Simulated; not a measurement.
# Run report: Si2N2H9F, geometry relaxation (part 1 of 2)

The run: geometry relaxation of Si2N2H9F. Method and program: RKS PBE-D4/def2-SVP.

The input holds or restrains some coordinates. It belongs to a series of runs on one base structure; here: pulled along the bonds that form and break, towards end B. Figures and captions count atoms from 1; the log counts them from 0 in places.

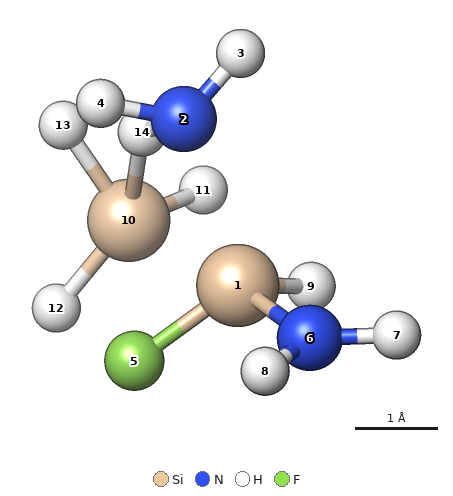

The structure as given in the input (ball-and-stick view, seen at a tilt; atoms are numbered from 1 in the order of the input). Bond lengths as drawn: F–Si 1.59 Å, H–N 1.06 to 1.26 Å, H–Si 1.46 to 1.64 Å and N–Si 1.82 Å.

The input
```yaml
crystal:
  periodic: [false, false, false]
  atoms:
    - { symbol: Si, position_ang: [0.0, 0.0, 0.0] }
    - { symbol: "N", position_ang: [0.0, 0.0, 2.17] }
    - { symbol: H, position_ang: [-0.877, -0.2713, 2.7] }
    - { symbol: H, position_ang: [0.877, 0.2713, 2.7] }
    - { symbol: F, position_ang: [1.4994, 0.0, -0.5295] }
    - { symbol: "N", position_ang: [-0.8572, 1.4851, -0.6061] }
    - { symbol: H, position_ang: [-1.8773, 1.43, -0.8888] }
    - { symbol: H, position_ang: [-0.3367, 2.4058, -0.6766] }
    - { symbol: H, position_ang: [-0.6877, -1.1914, -0.4862] }
    - { symbol: Si, position_ang: [1.3153, -1.9973, 0.7946] }
    - { symbol: H, position_ang: [0.4966, -3.1999, 0.6724] }
    - { symbol: H, position_ang: [2.5185, -2.1437, -0.0193] }
    - { symbol: H, position_ang: [1.6939, -1.807, 2.1918] }
    - { symbol: H, position_ang: [0.6855, -1.0409, 1.9718] }
basis:
  gaussian: { orbitals: def2-SVP }
hamiltonian:
  xc: pbe
  dispersion: d4
relax:
  f_tol: 0.15
  max_steps: 25
  restrain:
    - { distance: [0, 9], at: 2.22, k: 30.0 }
    - { distance: [13, 1], at: 1.06, k: 30.0 }
    - { distance: [0, 1], at: 3.02, k: 30.0 }
    - { distance: [13, 9], at: 2.66, k: 30.0 }
output:
  orbitals: {}
```

Run on 4 threads of Arm Neoverse V2, 24 GiB of memory available, shared host.

Command:
```bash
dft run input.yaml --threads 4 --pin off --max-ram 5120MiB --backend cpu --events-out ev --progress --plain --runs-dir out
```

Log
```
The last accepted step is kept in [file] (removed where the run ends without a failure and the disk answers)
Engine: dft, aarch64-unknown-linux-gnu
Functional definition: PBE
  parameter kappa = 0.804
  parameter beta = 0.06672455060314922
  exchange = pbe_x(kappa = kappa, mu = beta*pi^2/3)
  correlation = pbe_c(beta = beta)
1406 factors; their error is unknown
mean field evaluation 1: about -21558.9254 eV, gradient 8.0e1 eV
mean field evaluation 2: about -21519.9731 eV, gradient 1.4e2 eV
mean field evaluation 4: about -21571.5630 eV, gradient 1.3e1 eV
mean field evaluation 8: about -21571.9004 eV, gradient 1.4e-1 eV
mean field evaluation 16: about -21571.8029 eV, gradient 2.5e-3 eV
mean field -21571.80294072 eV, -792.7491361783 hartree, gradient 4.9e-5 eV, S^2 0.000000; 0 other end points of the search recorded, 0 dependent functions left out
the calculation of the forces begins
reference -21571.80298407 eV, -792.7491377712 hartree; 30, 30 occupied and 93, 93 virtual orbitals, 1406 factors
relax step   1: F+E_penalty+E_count = -21572.11296196 eV  Δ(F+E_penalty+E_count) = +0.000e0 eV  max|allowed force component| = 2.896e0 eV/Å  E_restraint = 28.33569306 eV  max|allowed force component, restraints' pulls added| = 2.668e1 eV/Å  Δτ_max = 0.0000 Å  (30 SCF iters, accepted)
  distance Si 0 - Si 9 = 2.5200 Å
  distance H 13 - N 1 = 1.2620 Å
  distance Si 0 - N 1 = 2.1700 Å
  distance H 13 - Si 9 = 1.6423 Å
these checks for a lower state are left out or cut short: starts, cluster_reference, orbital_swaps, neighbouring_geometries, increment
1406 factors; their error is unknown
mean field -21572.23780271 eV, -792.7651170616 hartree, gradient 1.6e-5 eV, S^2 0.000000; 0 other end points of the search recorded, 0 dependent functions left out
[... from here on the field's lines of each further geometry are left out, up to the last ...]
relax step   2: F+E_penalty+E_count = -21572.54386024 eV  Δ(F+E_penalty+E_count) = -4.309e-1 eV  max|allowed force component| = 2.934e0 eV/Å  E_restraint = 14.12391474 eV  max|allowed force component, restraints' pulls added| = 1.603e1 eV/Å  Δτ_max = 0.1947 Å  (36 SCF iters, accepted)
relax step   3: F+E_penalty+E_count = -21572.46153539 eV  Δ(F+E_penalty+E_count) = +8.232e-2 eV  max|allowed force component| = 3.755e0 eV/Å  E_restraint = 5.29656854 eV  max|allowed force component, restraints' pulls added| = 8.407e0 eV/Å  Δτ_max = 0.1946 Å  (37 SCF iters, accepted)
relax step   4: F+E_penalty+E_count = -21573.19408237 eV  Δ(F+E_penalty+E_count) = -7.325e-1 eV  max|allowed force component| = 4.056e0 eV/Å  E_restraint = 0.93671958 eV  max|allowed force component, restraints' pulls added| = 3.334e0 eV/Å  Δτ_max = 0.1946 Å  (31 SCF iters, accepted)
relax step   5: F+E_penalty+E_count = -21574.46784268 eV  Δ(F+E_penalty+E_count) = -1.274e0 eV  max|allowed force component| = 4.340e0 eV/Å  E_restraint = 0.12504493 eV  max|allowed force component, restraints' pulls added| = 3.584e0 eV/Å  Δτ_max = 0.1945 Å  (37 SCF iters, accepted)
relax step   6: F+E_penalty+E_count = -21575.09622783 eV  Δ(F+E_penalty+E_count) = -6.284e-1 eV  max|allowed force component| = 4.715e0 eV/Å  E_restraint = 0.04140698 eV  max|allowed force component, restraints' pulls added| = 4.712e0 eV/Å  Δτ_max = 0.1941 Å  (35 SCF iters, accepted)
relax step   7: F+E_penalty+E_count = -21575.71380819 eV  Δ(F+E_penalty+E_count) = -6.176e-1 eV  max|allowed force component| = 1.359e0 eV/Å  E_restraint = 0.05891418 eV  max|allowed force component, restraints' pulls added| = 1.499e0 eV/Å  Δτ_max = 0.1975 Å  (30 SCF iters, accepted)
relax step   8: F+E_penalty+E_count = -21575.99832714 eV  Δ(F+E_penalty+E_count) = -2.845e-1 eV  max|allowed force component| = 1.584e0 eV/Å  E_restraint = 0.03731188 eV  max|allowed force component, restraints' pulls added| = 1.745e0 eV/Å  Δτ_max = 0.1947 Å  (28 SCF iters, accepted)
relax step   9: F+E_penalty+E_count = -21576.26013784 eV  Δ(F+E_penalty+E_count) = -2.618e-1 eV  max|allowed force component| = 1.329e0 eV/Å  E_restraint = 0.03362431 eV  max|allowed force component, restraints' pulls added| = 1.076e0 eV/Å  Δτ_max = 0.1992 Å  (28 SCF iters, accepted)
relax step  10: F+E_penalty+E_count = -21576.42853154 eV  Δ(F+E_penalty+E_count) = -1.684e-1 eV  max|allowed force component| = 1.445e0 eV/Å  E_restraint = 0.03539928 eV  max|allowed force component, restraints' pulls added| = 5.429e-1 eV/Å  Δτ_max = 0.1951 Å  (28 SCF iters, accepted)
relax step  11: F+E_penalty+E_count = -21576.52844018 eV  Δ(F+E_penalty+E_count) = -9.991e-2 eV  max|allowed force component| = 1.133e0 eV/Å  E_restraint = 0.03317644 eV  max|allowed force component, restraints' pulls added| = 4.237e-1 eV/Å  Δτ_max = 0.1953 Å  (27 SCF iters, accepted)
relax step  12: F+E_penalty+E_count = -21576.58181670 eV  Δ(F+E_penalty+E_count) = -5.338e-2 eV  max|allowed force component| = 9.929e-1 eV/Å  E_restraint = 0.03079896 eV  max|allowed force component, restraints' pulls added| = 2.385e-1 eV/Å  Δτ_max = 0.1950 Å  (27 SCF iters, accepted)
relax step  13: F+E_penalty+E_count = -21576.64310250 eV  Δ(F+E_penalty+E_count) = -6.129e-2 eV  max|allowed force component| = 9.121e-1 eV/Å  E_restraint = 0.03012730 eV  max|allowed force component, restraints' pulls added| = 1.545e-1 eV/Å  Δτ_max = 0.1999 Å  (26 SCF iters, accepted)
relax step  14: F+E_penalty+E_count = -21576.68968037 eV  Δ(F+E_penalty+E_count) = -4.658e-2 eV  max|allowed force component| = 1.092e0 eV/Å  E_restraint = 0.03298995 eV  max|allowed force component, restraints' pulls added| = 2.354e-1 eV/Å  Δτ_max = 0.1952 Å  (28 SCF iters, accepted)
relax step  15: F+E_penalty+E_count = -21576.73461727 eV  Δ(F+E_penalty+E_count) = -4.494e-2 eV  max|allowed force component| = 9.935e-1 eV/Å  E_restraint = 0.03721723 eV  max|allowed force component, restraints' pulls added| = 3.162e-1 eV/Å  Δτ_max = 0.1961 Å  (28 SCF iters, accepted)
relax step  16: F+E_penalty+E_count = -21576.76762439 eV  Δ(F+E_penalty+E_count) = -3.301e-2 eV  max|allowed force component| = 1.030e0 eV/Å  E_restraint = 0.03389946 eV  max|allowed force component, restraints' pulls added| = 3.531e-1 eV/Å  Δτ_max = 0.1957 Å  (28 SCF iters, accepted)
relax step  17: F+E_penalty+E_count = -21576.78760584 eV  Δ(F+E_penalty+E_count) = -1.998e-2 eV  max|allowed force component| = 1.047e0 eV/Å  E_restraint = 0.02980567 eV  max|allowed force component, restraints' pulls added| = 4.955e-1 eV/Å  Δτ_max = 0.1857 Å  (27 SCF iters, accepted)
relax step  18: F+E_penalty+E_count = -21576.81585886 eV  Δ(F+E_penalty+E_count) = -2.825e-2 eV  max|allowed force component| = 1.087e0 eV/Å  E_restraint = 0.02833594 eV  max|allowed force component, restraints' pulls added| = 3.319e-1 eV/Å  Δτ_max = 0.2000 Å  (28 SCF iters, accepted)
relax step  19: F+E_penalty+E_count = -21576.82396450 eV  Δ(F+E_penalty+E_count) = -8.106e-3 eV  max|allowed force component| = 8.892e-1 eV/Å  E_restraint = 0.02938094 eV  max|allowed force component, restraints' pulls added| = 2.186e-1 eV/Å  Δτ_max = 0.2000 Å  (27 SCF iters, accepted)
relax step  20: F+E_penalty+E_count = -21576.83759219 eV  Δ(F+E_penalty+E_count) = -1.363e-2 eV  max|allowed force component| = 8.581e-1 eV/Å  E_restraint = 0.03012608 eV  max|allowed force component, restraints' pulls added| = 1.568e-1 eV/Å  Δτ_max = 0.1056 Å  (28 SCF iters, accepted)
the calculation of the forces begins
reference -21576.53580545 eV, -792.9230657492 hartree; 30, 30 occupied and 93, 93 virtual orbitals, 1406 factors
relax step  21: F+E_penalty+E_count = -21576.84010069 eV  Δ(F+E_penalty+E_count) = -2.508e-3 eV  max|allowed force component| = 8.794e-1 eV/Å  E_restraint = 0.02863785 eV  max|allowed force component, restraints' pulls added| = 9.258e-2 eV/Å  Δτ_max = 0.0686 Å  (29 SCF iters, accepted)
```

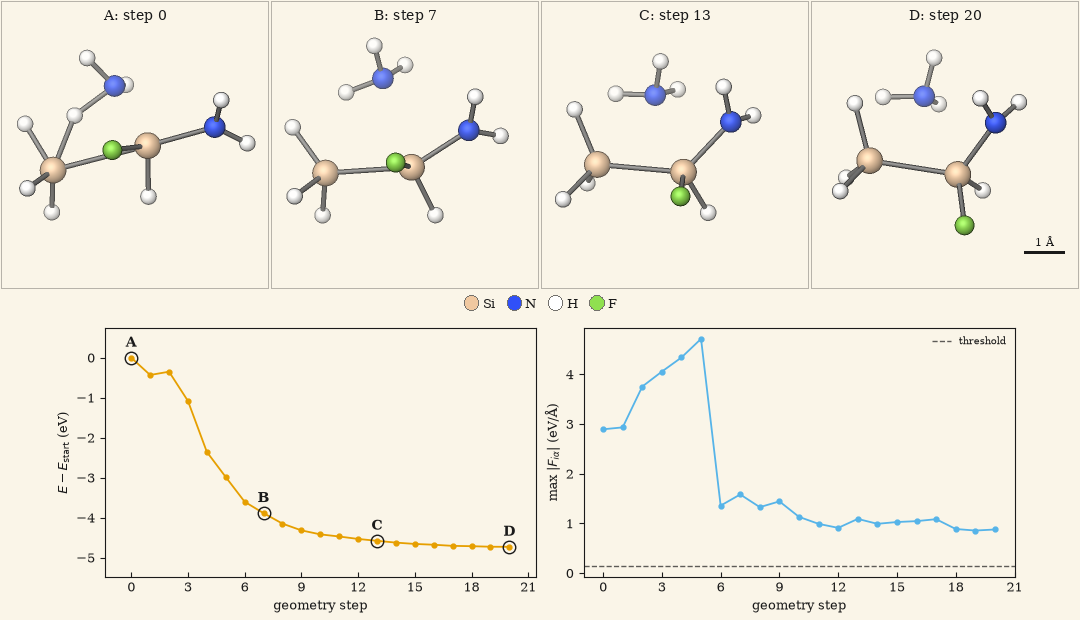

Frames of the restrained relaxation (ball-and-stick view, seen at a tilt) above the curves, on which the letters mark them (the first geometry is step 0 here and step 1 in the log).

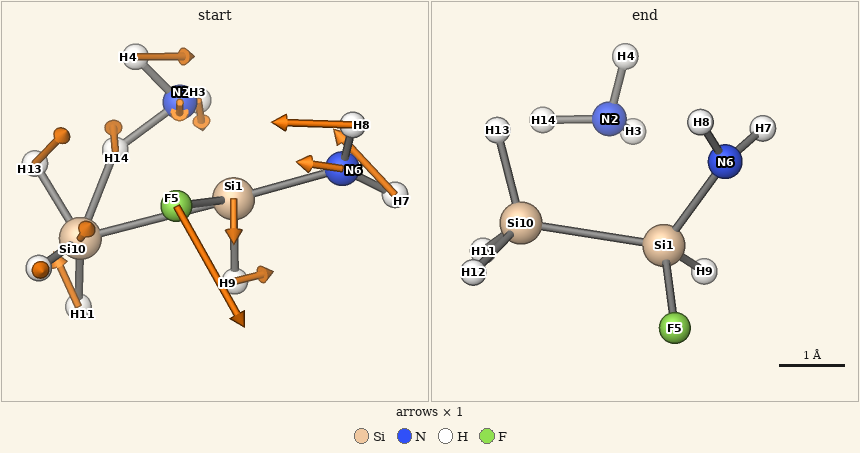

Before (left) and after (right) the restrained relaxation, at one scale (ball-and-stick view, seen at a tilt). The orange arrows give the displacements, at true length. The energy falls by 4.727 eV in 20 geometry steps. The largest force component goes from 2.9 to 0.88 eV/Å. F5 moves most after the best rigid fit: 2.19 Å. By element the largest moves are F 2.19 Å, H 1.47 Å, N 0.81 Å, Si 0.75 Å. Distances before and after: Si10–H14 1.642 → 2.667 Å, Si1–Si10 2.520 → 2.259 Å, N2–H14 1.262 → 1.042 Å, Si1–N6 1.819 → 1.739 Å. Bonds break: Si10–H14 (1.64 → 2.67 Å). Among the angles that change: N6–Si1–Si10 176.6° → 116.2°, H9–Si1–Si10 72.8° → 114.7°, F5–Si1–Si10 67.2° → 104.4°. (Atoms are counted from 1 in the order of the input.)

```
  distance Si 0 - Si 9 = 2.2592 Å
  distance H 13 - N 1 = 1.0422 Å
  distance Si 0 - N 1 = 3.0171 Å
  distance H 13 - Si 9 = 2.6671 Å
1406 factors; their error is unknown
mean field -21576.53576302 eV, -792.9230641896 hartree, gradient 9.3e-6 eV, S^2 0.000000; 1 other end points of the search recorded, 0 dependent functions left out
the calculation of the forces begins
reference -21576.53580545 eV, -792.9230657492 hartree; 30, 30 occupied and 93, 93 virtual orbitals, 1406 factors
Total energy: -21576.84014313 eV, -792.9342499523 hartree
Atom 0 at     0.118516    -0.353775    -0.630892 Å, force    -0.867372     0.649452    -0.566071 eV/Å
Atom 1 at    -0.632546    -0.517048     2.286639 Å, force     0.318324    -0.331618     0.186857 eV/Å
Atom 2 at    -1.596497    -0.832197     2.460914 Å, force     0.021326    -0.012594    -0.011015 eV/Å
Atom 3 at    -0.514757     0.369005     2.796464 Å, force     0.009716    -0.017849    -0.017176 eV/Å
Atom 4 at     0.602648    -0.637679    -2.188595 Å, force     0.000517    -0.009890    -0.003044 eV/Å
Atom 5 at     0.115303     1.367373    -0.384287 Å, force     0.062177    -0.068007    -0.004186 eV/Å
Atom 6 at    -0.690962     1.781739     0.084767 Å, force    -0.002507     0.025552    -0.001952 eV/Å
Atom 7 at     0.978577     1.848921    -0.125568 Å, force    -0.008523     0.039112     0.003374 eV/Å
Atom 8 at    -1.312107    -0.803203    -0.538174 Å, force     0.018351    -0.014690    -0.021153 eV/Å
Atom 9 at     1.566488    -1.540881     0.633211 Å, force     0.879437    -0.622316     0.496508 eV/Å
Atom 10 at     0.927560    -2.770124     1.235779 Å, force    -0.004076    -0.000088    -0.000460 eV/Å
Atom 11 at     2.749834    -2.035203    -0.166620 Å, force     0.009686    -0.004393     0.004678 eV/Å
Atom 12 at     2.145931    -0.732183     1.770815 Å, force     0.007427    -0.003828    -0.002083 eV/Å
Atom 13 at    -0.007689    -1.204045     2.759647 Å, force    -0.444486     0.371156    -0.064279 eV/Å
Dipole moment:    -0.341202     0.318476     0.970381 e Å
```

Trajectory as extended XYZ (Å, eV, eV/Å), 16 of the 21 frames kept, from step=1 to step=21
```
14
Properties=species:S:1:pos:R:3:forces:R:3 step=1 energy=-21572.11296
Si    0.0000    0.0000    0.0000   -2.2226  -0.1250   1.7213
N     0.0000    0.0000    2.1700    0.2290  -0.8183  -0.1166
H    -0.8770   -0.2713    2.7000    1.0921   0.9347   0.0606
H     0.8770    0.2713    2.7000   -1.5868   0.8114  -0.0127
F     1.4994    0.0000   -0.5295    2.5747   2.8956  -2.2583
N    -0.8572    1.4851   -0.6061    1.0193  -0.8430   0.5034
H    -1.8773    1.4300   -0.8888    1.6255   0.3374   0.4075
H    -0.3367    2.4058   -0.6766   -1.1831  -1.1176   0.0457
H    -0.6877   -1.1914   -0.4862   -1.5605   0.2088  -0.4285
Si    1.3153   -1.9973    0.7946    0.4405  -1.7441  -1.9552
H     0.4966   -3.1999    0.6724   -0.3155  -1.1782   0.3609
H     2.5185   -2.1437   -0.0193    0.8989  -0.3841  -0.1548
H     1.6939   -1.8070    2.1918    1.1352  -0.8924   1.5550
H     0.6855   -1.0409    1.9718   -2.1466   1.9149   0.2717
14
Properties=species:S:1:pos:R:3:forces:R:3 step=2 energy=-21572.54386
Si    0.0186   -0.0547   -0.1100   -1.7466   0.4833   2.1368
N    -0.0044    0.0042    2.2985    1.2687  -1.6619  -2.5819
H    -0.8832   -0.2668    2.7245   -0.0408   0.4333   1.2833
H     0.8762    0.2856    2.7228   -0.5031   1.7189   1.4511
F     1.5353    0.0272   -0.5610    2.8943   2.9338  -2.5724
N    -0.8477    1.4735   -0.6026    0.9861  -1.2001   0.3456
H    -1.8626    1.4321   -0.8849    1.4169   0.2339   0.3485
H    -0.3452    2.3958   -0.6750   -0.9115  -0.9862   0.1286
H    -0.7072   -1.2023   -0.4997   -2.3315  -0.4104  -1.2506
Si    1.3370   -2.0387    0.6621   -1.1592   0.4272   1.9068
H     0.4920   -3.2173    0.6720   -0.3708  -1.3704   0.1070
H     2.5431   -2.1517   -0.0339    2.0408  -0.6670  -1.0088
H     1.6979   -1.8200    2.1769    0.4982  -0.7279  -0.3271
H     0.6006   -0.9263    2.1043   -2.0416   0.7933   0.0332
14
Properties=species:S:1:pos:R:3:forces:R:3 step=4 energy=-21573.19408
Si    0.0990   -0.1943   -0.3244   -1.3282   1.7813   1.6922
N    -0.0196    0.0408    2.5428    1.6124  -1.2240  -2.5139
H    -0.9440   -0.2138    2.8385   -0.4907   1.0184   1.5089
H     0.8784    0.4260    2.8488   -1.1140   1.6689   1.3180
F     1.6343    0.1598   -0.6969    1.5600   2.1341  -1.7648
N    -0.7974    1.3944   -0.6007    1.0354  -1.5405   0.0128
H    -1.8001    1.4163   -0.8672    0.6979  -0.2152   0.2414
H    -0.3618    2.3365   -0.6582   -0.1662  -0.7476   0.2371
H    -0.8421   -1.2225   -0.6135   -2.3103  -0.2566  -1.4512
Si    1.3174   -2.0414    0.4249   -0.5164   0.1092   4.0561
H     0.4897   -3.2639    0.6589   -0.0309  -0.5457  -0.3394
H     2.6351   -2.1936   -0.0843    1.4851  -0.6302  -0.8417
H     1.7029   -1.8488    2.0819   -0.0515  -0.3282  -1.5741
H     0.4584   -0.8550    2.4434   -0.3827  -1.2240  -0.5814
```

The PBE-D4/def2-SVP relaxation behind this (14 atoms in its input) took 28 s (wall time) on 4 threads of Arm Neoverse V2. The machine was shared, so the time is rough. The program was a development build.
